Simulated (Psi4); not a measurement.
**Run report: NaBr (charge −1), single-point calculation**

The run: single-point calculation of NaBr, charge −1, multiplicity 2. Method and program: CAM-B3LYP/aug-cc-pVQZ, UKS (Psi4 1.11).

The geometry is that of the parent species in another charge or spin state. The geometry comes from this level: PBE0-D4/def2-TZVP.

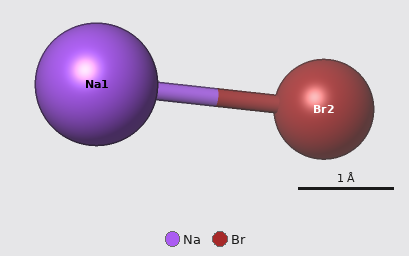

Figure 1. The input geometry (ball-and-stick view, seen at a tilt; atoms are numbered from 1 in the order of the input). Sticks mark near contacts. Bond lengths as drawn: Br–Na 2.51 Å.

## Summary

| quantity | value |
| --- | --- |
| outcome | converged |
| total energy | −2736.730274 hartree |
| basis functions | 177 |
| ⟨S²⟩ | 0.750 |
| hardware | 1 thread of Intel Xeon @ 2.70GHz, 189 GiB of memory available, shared host |
| wall time | 42 s |
| peak memory | 1.5 GiB |

## The input (input.inp)
```
memory 1600 MB

molecule mol {
  -1 2
  Na     1.067110    -0.379380     0.537360
  Br    -1.067110     0.379380    -0.537360
  units angstrom
  symmetry c1
}

set {
  basis aug-cc-pVQZ
  reference uks
  puream true
  scf_type df
  dft_radial_points 99
  dft_spherical_points 590
  maxiter 100
  df_basis_scf def2-universal-jkfit
}

energy_value, wavefunction = energy('cam-b3lyp', return_wfn=True)
print_variables()
```

Run as:
```bash
psi4 -i input.inp -o input.out -n 1
```

## What the program printed
```
Psi4 1.11 release

   => Loading Basis Set <=

    Name: AUG-CC-PVQZ
    Role: ORBITAL
    Keyword: BASIS

         ---------------------------------------------------------
                                   SCF
                              UKS Reference
                        1 Threads,   1525 MiB Core
         ---------------------------------------------------------

  ==> Geometry <==

    Molecular point group: c1
    Full point group: C_inf_v

    Geometry (in Angstrom), charge = -1, multiplicity = 2:

       Center              X                  Y                   Z               Mass
    ------------   -----------------  -----------------  -----------------  -----------------
         NA           0.000000000000     0.000000000000     1.941528489163    22.989769282000
         BR          -0.000000000000    -0.000000000000    -0.565588345848    78.918337600000

  Running in c1 symmetry.

  Rotational constants: A = ************  B =      0.15064  C =      0.15064 [cm^-1]
  Rotational constants: A = ************  B =   4516.10724  C =   4516.10724 [MHz]
  Nuclear repulsion =   81.261959260460401

  Charge       = -1
  Multiplicity = 2
  Electrons    = 47
  Nalpha       = 24
  Nbeta        = 23

  ==> Algorithm <==

  SCF Algorithm Type is DF.
  DIIS enabled.
  MOM disabled.
  Fractional occupation disabled.
  Guess Type is SAD.
  Energy threshold   = 1.00e-06
  Density threshold  = 1.00e-06
  Integral threshold = 1.00e-12

  ==> Primary Basis <==

  Basis Set: AUG-CC-PVQZ
    Blend: AUG-CC-PVQZ
    Number of shells: 47
    Number of basis functions: 177
    Number of Cartesian functions: 228
    Spherical Harmonics?: true
    Max angular momentum: 4

  ==> DFT Potential <==

   => LibXC <=

    Version 7.1.2

   => Composite Functional: CAM-B3LYP <=

    CAM-B3LYP Hyb-GGA Exchange-Correlation Functional

    Deriv               =              1
    GGA                 =           TRUE
    Meta                =          FALSE

    Exchange Hybrid     =           TRUE
    MP2 Hybrid          =          FALSE

   => Exchange Functionals <=

    0.3500         Becke 88 [omega = 0.3300]
    0.4600   Short-range recipe for B88 functional - erf [omega = 0.3300]

   => Exact (HF) Exchange <=

    0.4600            HF,LR [omega = 0.3300]
    0.1900               HF

   => Correlation Functionals <=

    0.1900   Vosko, Wilk & Nusair (VWN5)
    0.8100   Lee, Yang & Parr

   => LibXC Density Thresholds  <==

    XC_HYB_GGA_XC_CAM_B3LYP:  1.00E-14

   => Molecular Quadrature <=

    Radial Scheme          =       TREUTLER
    Pruning Scheme         =           NONE
    Nuclear Scheme         =       TREUTLER

    Blocking Scheme        =         OCTREE
    BS radius alpha        =              1
    Pruning alpha          =              1
    Radial Points          =             99
    Spherical Points       =            590
    Total Points           =         115308
    Total Blocks           =           1058
    Max Points             =            256
    Max Functions          =            177
    Weights Tolerance      =       1.00E-15

   => Loading Basis Set <=

    Name: DEF2-UNIVERSAL-JKFIT
    Role: JKFIT
    Keyword: DF_BASIS_SCF

  ==> Integral Setup <==

  DFHelper Memory: AOs need 0.274 GiB; user supplied 0.608 GiB.
  SCF_SUBTYPE=INCORE selected. In-core MEM_DF algorithm will be used.
  Using in-core AOs.

  ==> MemDFJK: Density-Fitted J/K Matrices <==

    J tasked:                   Yes
    K tasked:                   Yes
    wK tasked:                  Yes
    Omega:                3.300E-01
    Memory [MiB]:               622
    Algorithm:                 Core
    Schwarz Cutoff:           1E-12
    Mask sparsity (%):       0.0000
    Fitting Condition:        1E-10

   => Auxiliary Basis Set <=

  Basis Set: DEF2-UNIVERSAL-JKFIT
    Blend: DEF2-UNIVERSAL-JKFIT
    Number of shells: 94
    Number of basis functions: 378
    Number of Cartesian functions: 508
    Spherical Harmonics?: true
    Max angular momentum: 5

  Cached 100.0% of DFT collocation blocks in 0.509 [GiB].

  Minimum eigenvalue in the overlap matrix is 5.3304261306E-06.
  Reciprocal condition number of the overlap matrix is 8.2199969906E-07.
    Using symmetric orthogonalization.

  ==> Pre-Iterations <==

  SCF Guess: Superposition of Atomic Densities via on-the-fly atomic UHF (no occupation information).

   -------------------------
    Irrep   Nso     Nmo
   -------------------------
     A        177     177
   -------------------------
    Total     177     177
   -------------------------

  ==> Iterations <==

                           Total Energy        Delta E     RMS |[F,P]|

   @DF-UKS iter SAD: -2734.84061130228793   -2.73484e+03   0.00000e+00
   @DF-UKS iter   1: -2736.26790335727128   -1.42729e+00   9.06714e-03 DIIS/ADIIS
   @DF-UKS iter   2: -2735.34753327623594    9.20370e-01   1.06348e-02 DIIS/ADIIS
   @DF-UKS iter   3: -2736.68124390741377   -1.33371e+00   1.21008e-03 DIIS/ADIIS
   @DF-UKS iter   4: -2736.72523779566336   -4.39939e-02   3.72452e-04 DIIS/ADIIS
   @DF-UKS iter   5: -2736.72906391874312   -3.82612e-03   7.30152e-05 DIIS
   @DF-UKS iter   6: -2736.72991712702378   -8.53208e-04   3.47710e-05 DIIS
   @DF-UKS iter   7: -2736.73016810755826   -2.50981e-04   1.68309e-05 DIIS
   @DF-UKS iter   8: -2736.73025865275395   -9.05452e-05   5.26616e-06 DIIS
   @DF-UKS iter   9: -2736.73027239316843   -1.37404e-05   1.90904e-06 DIIS
   @DF-UKS iter  10: -2736.73027418846414   -1.79530e-06   6.07682e-07 DIIS
   @DF-UKS iter  11: -2736.73027438034842   -1.91884e-07   1.19079e-07 DIIS
  Energy and wave function converged.

  ==> Post-Iterations <==

   Electrons on quadrature grid:
      Nalpha   =   23.9999995656 ; deviation = -4.344e-07
      Nbeta    =   22.9999995654 ; deviation = -4.346e-07
      Ntotal   =   46.9999991310 ; deviation = -8.690e-07

   @Spin Contamination Metric:   1.458190437E-04
   @S^2 Expected:                7.500000000E-01
   @S^2 Observed:                7.501458190E-01
   @S   Expected:                5.000000000E-01
   @S   Observed:                5.000000000E-01

    Orbital Energies [Eh]
    ---------------------

    Alpha Occupied:

       1A   -482.699739     2A    -62.338945     3A    -56.155089
       4A    -56.154955     5A    -56.154955     6A    -38.400190
       7A     -8.537888     8A     -6.361394     9A     -6.360786
      10A     -6.360785    11A     -2.479842    12A     -2.479599
      13A     -2.479599    14A     -2.479102    15A     -2.479099
      16A     -2.149956    17A     -1.080273    18A     -1.080273
      19A     -1.079405    20A     -0.617436    21A     -0.172387
      22A     -0.156785    23A     -0.156785    24A     -0.008648

    Alpha Virtual:

      25A      0.066588    26A      0.068751    27A      0.068751
      28A      0.074361    29A      0.112094    30A      0.112094
      31A      0.117599    32A      0.144719    33A      0.146306
      34A      0.150636    35A      0.150636    36A      0.153923
      37A      0.153923    38A      0.177614    39A      0.185216
      40A      0.185216    41A      0.192930    42A      0.192930
      43A      0.209569    44A      0.260370    45A      0.260370
      46A      0.263790    47A      0.263790    48A      0.276891
      49A      0.281895    50A      0.281895    51A      0.291259
      52A      0.291259    53A      0.300218    54A      0.301082
      55A      0.304097    56A      0.304097    57A      0.327761
      58A      0.333341    59A      0.333341    60A      0.390174
      61A      0.390174    62A      0.410732    63A      0.410732
      64A      0.413240    65A      0.467026    66A      0.519340
      67A      0.519340    68A      0.521530    69A      0.521530
      70A      0.540910    71A      0.540910    72A      0.542679
      73A      0.542679    74A      0.555133    75A      0.555133
      76A      0.566632    77A      0.566632    78A      0.573470
      79A      0.577084    80A      0.577084    81A      0.581926
      82A      0.581926    83A      0.583352    84A      0.586839
      85A      0.586839    86A      0.591373    87A      0.644672
      88A      0.644672    89A      0.687916    90A      0.726688
      91A      0.726688    92A      0.813538    93A      0.813538
      94A      0.839016    95A      0.841745    96A      0.841745
      97A      0.878630    98A      0.931644    99A      0.968651
     100A      0.968651   101A      0.991690   102A      0.991690
     103A      1.038894   104A      1.038895   105A      1.089094
     106A      1.089094   107A      1.092183   108A      1.182936
     109A      1.182936   110A      1.191674   111A      1.191675
     112A      1.193257   113A      1.193257   114A      1.204550
     115A      1.204550   116A      1.205270   117A      1.205270
     118A      1.211310   119A      1.242017   120A      1.242017
     121A      1.243574   122A      1.269195   123A      1.269195
     124A      1.288148   125A      1.288148   126A      1.504342
     127A      1.504342   128A      1.528657   129A      1.539434
     130A      1.539434   131A      1.576162   132A      1.576163
     133A      1.642249   134A      1.646481   135A      1.646481
     136A      1.692612   137A      1.692612   138A      1.703447
     139A      1.703447   140A      1.743826   141A      1.788386
     142A      1.788386   143A      1.869774   144A      1.918993
     145A      1.918993   146A      1.936393   147A      1.936393
     148A      2.168600   149A      2.168600   150A      2.427159
     151A      2.637001   152A      3.212283   153A      3.367145
     154A      3.367145   155A      3.453789   156A      3.453789
     157A      3.516149   158A      3.531149   159A      3.531150
     160A      3.620962   161A      3.620967   162A      3.660792
     163A      3.660792   164A      3.726570   165A      3.726570
     166A      3.727110   167A      3.764125   168A      3.764125
     169A      3.776794   170A      3.776795   171A      3.806551
     172A      3.806552   173A      3.916867   174A      4.073668
     175A      4.073668   176A      4.541160   177A     13.586487

    Beta Occupied:

       1A   -482.699666     2A    -62.338897     3A    -56.154962
       4A    -56.154918     5A    -56.154918     6A    -38.399417
       7A     -8.537764     8A     -6.361151     9A     -6.360712
      10A     -6.360712    11A     -2.479659    12A     -2.479448
      13A     -2.479448    14A     -2.479045    15A     -2.479042
      16A     -2.148462    17A     -1.079356    18A     -1.079356
      19A     -1.077852    20A     -0.616440    21A     -0.170105
      22A     -0.156517    23A     -0.156517

    Beta Virtual:

      24A      0.060101    25A      0.067483    26A      0.067483
      27A      0.072431    28A      0.092979    29A      0.112461
      30A      0.112461    31A      0.115698    32A      0.143511
      33A      0.144144    34A      0.144147    35A      0.150180
      36A      0.150180    37A      0.153583    38A      0.177007
      39A      0.184881    40A      0.184881    41A      0.191070
      42A      0.191070    43A      0.208677    44A      0.254503
      45A      0.254506    46A      0.254510    47A      0.254510
      48A      0.275415    49A      0.276752    50A      0.276753
      51A      0.289602    52A      0.289602    53A      0.296709
      54A      0.299959    55A      0.299959    56A      0.301941
      57A      0.327614    58A      0.328971    59A      0.328971
      60A      0.387306    61A      0.387307    62A      0.410050
      63A      0.410050    64A      0.411595    65A      0.465489
      66A      0.511481    67A      0.511481    68A      0.513227
      69A      0.513227    70A      0.536833    71A      0.536833
      72A      0.538300    73A      0.538300    74A      0.552195
      75A      0.552196    76A      0.564553    77A      0.564553
      78A      0.569132    79A      0.569132    80A      0.571649
      81A      0.580007    82A      0.580007    83A      0.580716
      84A      0.582987    85A      0.582987    86A      0.590546
      87A      0.640681    88A      0.640681    89A      0.686579
      90A      0.724809    91A      0.724809    92A      0.812002
      93A      0.812002    94A      0.836283    95A      0.839299
      96A      0.839299    97A      0.876679    98A      0.930219
      99A      0.966461   100A      0.966462   101A      0.988263
     102A      0.988263   103A      1.033144   104A      1.033144
     105A      1.086520   106A      1.086520   107A      1.089164
     108A      1.179710   109A      1.179711   110A      1.187136
     111A      1.187137   112A      1.188012   113A      1.188012
     114A      1.196871   115A      1.196871   116A      1.197470
     117A      1.197470   118A      1.209171   119A      1.238733
     120A      1.238733   121A      1.240840   122A      1.266704
     123A      1.266704   124A      1.286214   125A      1.286214
     126A      1.502730   127A      1.502730   128A      1.528166
     129A      1.539085   130A      1.539085   131A      1.576084
     132A      1.576084   133A      1.641814   134A      1.645865
     135A      1.645865   136A      1.692256   137A      1.692256
     138A      1.702687   139A      1.702687   140A      1.743125
     141A      1.787858   142A      1.787858   143A      1.869634
     144A      1.918233   145A      1.918234   146A      1.935976
     147A      1.935976   148A      2.168176   149A      2.168176
     150A      2.426893   151A      2.637140   152A      3.212259
     153A      3.367270   154A      3.367270   155A      3.454152
     156A      3.454153   157A      3.516748   158A      3.531661
     159A      3.531661   160A      3.621082   161A      3.621087
     162A      3.661060   163A      3.661060   164A      3.726750
     165A      3.726750   166A      3.727661   167A      3.764377
     168A      3.764377   169A      3.776987   170A      3.776987
     171A      3.806733   172A      3.806734   173A      3.917360
     174A      4.073900   175A      4.073900   176A      4.541346
     177A     13.586688

    Final Occupation by Irrep:
              A
    DOCC [    23 ]
    SOCC [     1 ]
    NA   [    24 ]
    NB   [    23 ]

  @DF-UKS Final Energy: -2736.73027438034842

   => Energetics <=

    Nuclear Repulsion Energy =             81.2619592604604009
    One-Electron Energy =               -3982.2101427913767111
    Two-Electron Energy =                1246.7403162658313249
    DFT Exchange-Correlation Energy =     -82.5224071152636611
    Empirical Dispersion Energy =           0.0000000000000000
    VV10 Nonlocal Energy =                  0.0000000000000000
    Total Energy =                      -2736.7302743803488738

  UHF NO Occupations:
  HONO-2 :   22  A 1.9999951
  HONO-1 :   23  A 1.9999387
  HONO-0 :   24  A 1.0000000
  LUNO+0 :   25  A 0.0000613
  LUNO+1 :   26  A 0.0000049
  LUNO+2 :   27  A 0.0000049
  LUNO+3 :   28  A 0.0000011

Computation Completed

Properties will be evaluated at   0.000000,   0.000000,   0.000000 [a0]

Properties computed using the SCF density matrix

 Multipole Moments:

 ------------------------------------------------------------------------------------
     Multipole            Electronic (a.u.)      Nuclear  (a.u.)        Total (a.u.)
 ------------------------------------------------------------------------------------

 L = 1.  Multiply by 2.5417464519 to convert [e a0] to [Debye]
 Dipole X            :          0.0000000            0.0000000            0.0000000
 Dipole Y            :         -0.0000000            0.0000000           -0.0000000
 Dipole Z            :         -5.6797109            2.9502806           -2.7294303
 Magnitude           :                                                    2.7294303

 ------------------------------------------------------------------------------------

	total time  =         40 seconds =       0.67 minutes

  Variable Map:
  ----------------------------------------------------------------------------
  "CURRENT ENERGY"              =>   -2736.730274380348
  "CURRENT REFERENCE ENERGY"    =>   -2736.730274380348
  "DD SOLVATION ENERGY"         =>       0.000000000000
  "DFT FUNCTIONAL TOTAL ENERGY" =>   -2736.730274380349
  "DFT TOTAL ENERGY"            =>   -2736.730274380349
  "DFT VV10 ENERGY"             =>       0.000000000000
  "DFT XC ENERGY"               =>     -82.522407115264
  "GRID ELECTRONS ALPHA"        =>      23.999999565586
  "GRID ELECTRONS BETA"         =>      22.999999565378
  "GRID ELECTRONS TOTAL"        =>      46.999999130963
  "NUCLEAR REPULSION ENERGY"    =>      81.261959260460
  "ONE-ELECTRON ENERGY"         =>   -3982.210142791377
  "PCM POLARIZATION ENERGY"     =>       0.000000000000
  "PE ENERGY"                   =>       0.000000000000
  "SCF ITERATION ENERGY"        =>   -2736.730274380348
  "SCF ITERATIONS"              =>      11.000000000000
  "SCF TOTAL ENERGY"            =>   -2736.730274380348
  "TWO-ELECTRON ENERGY"         =>    1246.740316265831
  "XC GRID RADIAL POINTS"       =>      99.000000000000
  "XC GRID SPHERICAL POINTS"    =>     590.000000000000
  "XC GRID TOTAL POINTS"        =>  115308.000000000000

  Array Variable Map:
  ----------------------------------------------------------------------------
  "CURRENT DIPOLE"              =>       0.000000002129 ... -2.729430291099 1 by 3
  "SCF DIPOLE"                  =>       0.000000002129 ... -2.729430291099 1 by 3
  "SCF TOTAL ENERGIES"          =>   -2734.840611302288 ... -2736.730274380348 1 by 12

    Psi4 run time: 0:00:40.25
```
